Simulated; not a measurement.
# BaLa2S4 (I-42d):Ba_i (8-fold void), thermodynamic levels from a 56-atom cell

Aim: at which Fermi levels does Ba_i (8-fold void) in BaLa2S4 (I-42d) change its charge? The model is a cell of 56 host atoms with 1 Ba put in.

Program: an electronic-structure code. Level of theory: place-levels on PBEsol runs: charge-transition levels and formation energies with image-charge correction and potential alignment at the atomic sites. Results are calculated unless marked as measured.

### 1. Starting point

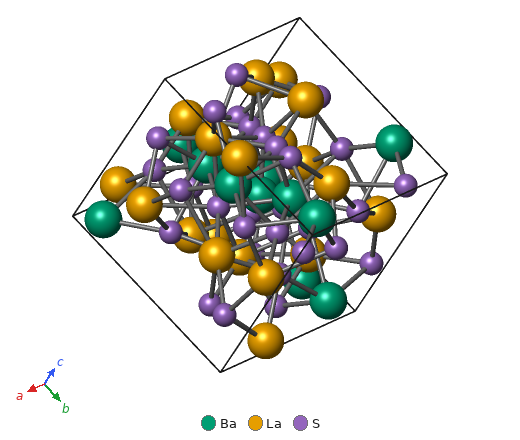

The cell as given, from a free direction (barium teal, lanthanum orange, sulfur purple). Some periodic images of atoms are drawn too.

The cell holds 57 atoms: 9 Ba, 16 La and 32 S. Its edges and angles: a = 12.447 Å, b = 12.447 Å, c = 12.477 Å, α = 59.9°, β = 59.9°, γ = 60.2°. It derives from BaLa2S4 (space group I-42d). Nearest the centre at fractional (0.504, 0.371, 0.879): Ba57 at 0.00 Å, S27 at 2.49 Å, S34 at 2.49 Å, S46 at 2.49 Å, S42 at 2.49 Å, Ba3 at 2.67 Å, Ba7 at 2.67 Å, La17 at 2.71 Å.

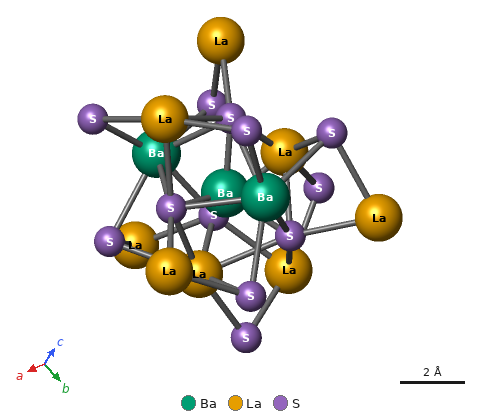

The atoms within 5 Å of the centre.

The host's dielectric constants go in as inputs: (7.76, 7.76, 7.54) for the electrons alone, (20.97, 20.97, 18.13) with the ions, from a response run on this crystal (DFPT, PBEsol) at that run's own cell.

The cell's shortest repeat is 12.4 Å.

### 2. Charge states

Levels follow from differences of total energies between charge states, each relaxed by itself.

Random displacements of about 0.05 Å break the site symmetry at the start, so that the relaxation can reach a distorted minimum if there is one. Forces are taken at one point at (¼, ¼, ¼). The cell holds 1 electron more than the neutral one, with a uniform background that keeps it neutral on the whole. The electron count is odd, so at least one spin is unpaired; this run locks the moment at 1 μB.

The sampling was tested on the host first: at the k-points planned (1x1x1 shifted 0.25 0.25 0.25) its energy lies 0.005 eV an atom from the dense-mesh value, under the bound of 0.02 eV set for this test; that bounds the host's error, not the defect's.

One of the inputs; charge, spin and start change from state to state.

Contents of qm1_M1.relax/input.yaml:

```yaml
crystal:
  lattice:
    - [0.0, 8.82241619, 8.7801378]
    - [8.82241619, 0.0, 8.7801378]
    - [8.82241619, 8.82241619, 0.0]
  atoms:
    - { symbol: Ba, position: [0.125, 0.625, 0.375] }
    - { symbol: Ba, position: [0.375, 0.875, 0.625] }
    - { symbol: Ba, position: [0.625, 0.125, 0.875] }
    - { symbol: Ba, position: [0.875, 0.375, 0.125] }
    - { symbol: Ba, position: [0.0, 0.0, 0.5] }
    - { symbol: Ba, position: [0.25, 0.25, 0.75] }
    - { symbol: Ba, position: [0.5, 0.5, 0.0] }
    - { symbol: Ba, position: [0.75, 0.75, 0.25] }
    - { symbol: La, position: [0.12368137, 1.00131863, 0.12631863] }
    - { symbol: La, position: [0.37368137, 0.25131863, 0.37631863] }
    - { symbol: La, position: [0.62368137, 0.50131863, 0.62631863] }
    - { symbol: La, position: [0.87368137, 0.75131863, 0.87631863] }
    - { symbol: La, position: [-0.00131863, 0.37631863, 0.37368137] }
    - { symbol: La, position: [0.24868137, 0.62631863, 0.62368137] }
    - { symbol: La, position: [0.49868137, 0.87631863, 0.87368137] }
    - { symbol: La, position: [0.74868137, 0.12631863, 0.12368137] }
    - { symbol: La, position: [0.25131863, 0.37368137, -0.00131863] }
    - { symbol: La, position: [0.50131863, 0.62368137, 0.24868137] }
    - { symbol: La, position: [0.75131863, 0.87368137, 0.49868137] }
    - { symbol: La, position: [1.00131863, 0.12368137, 0.74868137] }
    - { symbol: La, position: [0.12631863, 0.74868137, 1.00131863] }
    - { symbol: La, position: [0.37631863, -0.00131863, 0.25131863] }
    - { symbol: La, position: [0.62631863, 0.24868137, 0.50131863] }
    - { symbol: La, position: [0.87631863, 0.49868137, 0.75131863] }
    - { symbol: S, position: [0.23611748, 0.82415068, 0.34321553] }
    - { symbol: S, position: [0.48611748, 0.07415068, 0.59321553] }
    - { symbol: S, position: [0.73611748, 0.32415068, 0.84321553] }
    - { symbol: S, position: [0.98611748, 0.57415068, 0.09321553] }
    - { symbol: S, position: [0.07415068, 0.48611748, 0.84651631] }
    - { symbol: S, position: [0.32415068, 0.73611748, 0.09651631] }
    - { symbol: S, position: [0.57415068, 0.98611748, 0.34651631] }
    - { symbol: S, position: [0.82415068, 0.23611748, 0.59651631] }
    - { symbol: S, position: [0.21821553, 0.97151631, 0.86111748] }
    - { symbol: S, position: [0.46821553, 0.22151631, 0.11111748] }
    - { symbol: S, position: [0.71821553, 0.47151631, 0.36111748] }
    - { symbol: S, position: [0.96821553, 0.72151631, 0.61111748] }
    - { symbol: S, position: [0.11111748, 0.19915068, 0.22151631] }
    - { symbol: S, position: [0.36111748, 0.44915068, 0.47151631] }
    - { symbol: S, position: [0.61111748, 0.69915068, 0.72151631] }
    - { symbol: S, position: [0.86111748, 0.94915068, 0.97151631] }
    - { symbol: S, position: [0.19915068, 0.11111748, 0.46821553] }
    - { symbol: S, position: [0.44915068, 0.36111748, 0.71821553] }
    - { symbol: S, position: [0.69915068, 0.61111748, 0.96821553] }
    - { symbol: S, position: [0.94915068, 0.86111748, 0.21821553] }
    - { symbol: S, position: [0.09321553, 0.34651631, 0.57415068] }
    - { symbol: S, position: [0.34321553, 0.59651631, 0.82415068] }
    - { symbol: S, position: [0.59321553, 0.84651631, 0.07415068] }
    - { symbol: S, position: [0.84321553, 0.09651631, 0.32415068] }
    - { symbol: S, position: [0.09651631, 0.84321553, 0.73611748] }
    - { symbol: S, position: [0.34651631, 0.09321553, 0.98611748] }
    - { symbol: S, position: [0.59651631, 0.34321553, 0.23611748] }
    - { symbol: S, position: [0.84651631, 0.59321553, 0.48611748] }
    - { symbol: S, position: [0.22151631, 0.46821553, 0.19915068] }
    - { symbol: S, position: [0.47151631, 0.71821553, 0.44915068] }
    - { symbol: S, position: [0.72151631, 0.96821553, 0.69915068] }
    - { symbol: S, position: [0.97151631, 0.21821553, 0.94915068] }
  supercell: [1, 1, 1]
  defects:
    - { interstitial: { symbol: Ba, position: [0.503885, 0.371115, 0.878885] } }
total_charge: -1
basis:
  ecutwfc: 420
  xc_grid: 2
hamiltonian:
  xc: pbesol
kpoints:
  mp_grid: { grid: [1, 1, 1], shift: [0.25, 0.25, 0.25] }
magnetization:
  spin_polarized: true
  initial_magnetization: 1
  spin_locking: { lock_magnetization: hard }
scf:
  occupations: { method: fixed }
  max_iter: 80
output:
  forces: true
  charged_corrections:
    epsilon: [7.76, 7.76, 7.54]
    static_epsilon: [20.97, 20.97, 18.13]
relax:
  f_tol: 0.02
  max_steps: 80
  random_displacement: { amplitude: 0.05, seed: 552 }
checkpoint:
  write: "../qm1_M1.relax.run"
  compress: false
  write_wavefunctions: true
  write_every: 100000
```

Run with:

```sh
$ dft run input.yaml --threads 4 --pin off --max-ram 14131MiB --backend cpu --events-out ev --progress --plain --runs-dir out
```

The relaxed structure is kept and the sampling changed to a 2×2×2 shifted mesh.

The run of this state that the levels use, under PBEsol:

Contents of qm1_M1.point/input.yaml:

```yaml
crystal:
  checkpoint: "../qm1_M1.relax.run"
  host: checkpoint
total_charge: -1
basis:
  ecutwfc: 420
  xc_grid: 2
hamiltonian:
  xc: pbesol
kpoints:
  mp_grid: { grid: [2, 2, 2], shift: [0.5, 0.5, 0.5] }
magnetization:
  spin_polarized: true
  initial_magnetization: 1
  spin_locking: { lock_magnetization: hard }
scf:
  occupations: { method: fermi_dirac, width: 0.01 }
  max_iter: 80
output:
  forces: true
  eigenvalues: true
  charged_corrections:
    epsilon: [7.76, 7.76, 7.54]
    static_epsilon: [20.97, 20.97, 18.13]
    defect_position: [0.503885, 0.371115, 0.878885]
  eigenstates: { localisation: true }
  populations: true
  efg: {}
  band_densities: [{ bands: [v1, v1] }, { bands: [c1, c1] }]
  write_density: true
  write_potential: true
  volumetric_format: npy
checkpoint:
  read: "../qm1_M1.relax.run"
  write: "../qm1_M1.point.run"
  compress: false
  write_wavefunctions: false
  write_every: 100000
```

Relaxations under PBEsol at one point at (¼, ¼, ¼); times on 4 threads of Arm Neoverse V1, shared host:

```
charge  moment (μB)  occupations    outcome  steps  largest displacement against the far atoms (Å)     time
    −1            1        fixed  converged     11                                            0.39  8.2 min
     0            0        fixed  converged      7                                            0.35  2.6 min
    +1            1        fixed  converged      7                                            0.37  5.5 min
    +2            0        fixed  converged      6                                            0.43  2.2 min
     0            2        fixed  converged     12                                            0.48  9.6 min
```

Single points under PBEsol at a 2×2×2 shifted mesh; times on 4 threads of Arm Neoverse V1, shared host:

```
charge  moment (μB)  occupations    outcome     time
    −1            1  fermi-dirac  converged  7.6 min
     0            0  fermi-dirac  converged  3.4 min
    +1            1  fermi-dirac  converged  6.6 min
    +2            0  fermi-dirac  converged  2.9 min
     0            2  fermi-dirac  converged  7.6 min
```

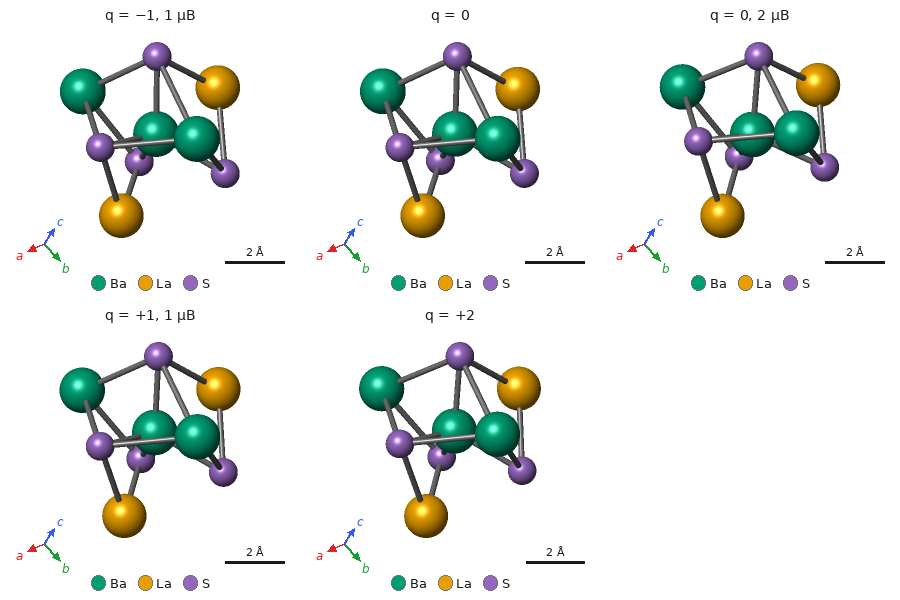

The structures near the centre after relaxation with PBEsol, by charge.

Distances (Å) from Ba57 to the nearest atoms after relaxation with PBEsol:

```
charge  moment (μB)      1.      2.      3.      4.       5.       6.
    −1            1  S 2.73  S 2.74  S 2.78  S 2.78  La 2.99  La 3.02
     0            0  S 2.75  S 2.76  S 2.76  S 2.76  La 3.00  La 3.01
     0            2  S 2.72  S 2.74  S 2.76  S 2.80  La 2.98  Ba 3.05
    +1            1  S 2.74  S 2.74  S 2.75  S 2.75  Ba 3.04  Ba 3.05
    +2            0  S 2.72  S 2.72  S 2.74  S 2.74  Ba 3.07  Ba 3.08
```

(Continued in part 2 of 2.)

[Logs are printed without paths, hosts, clocks, repeated set-up lines and the standing remarks that a program may print on its own settings, such as how far it seeks lower states.]

[Hosts, paths, dates, database ids (printed as entryN), source tags and the programs' standing remarks are cut or masked in the printed files.]

[Where a table of states has a column of steps, it counts the stored structures, which are thinned; the runs took as many ionic steps or more.]

[A defect's name tells the site on which it was built; relaxed atoms can leave that site.]

[For some hosts the program warned that the k-mesh of the response run may be too coarse for force constants and the static dielectric constant; such warnings are not shown here.]
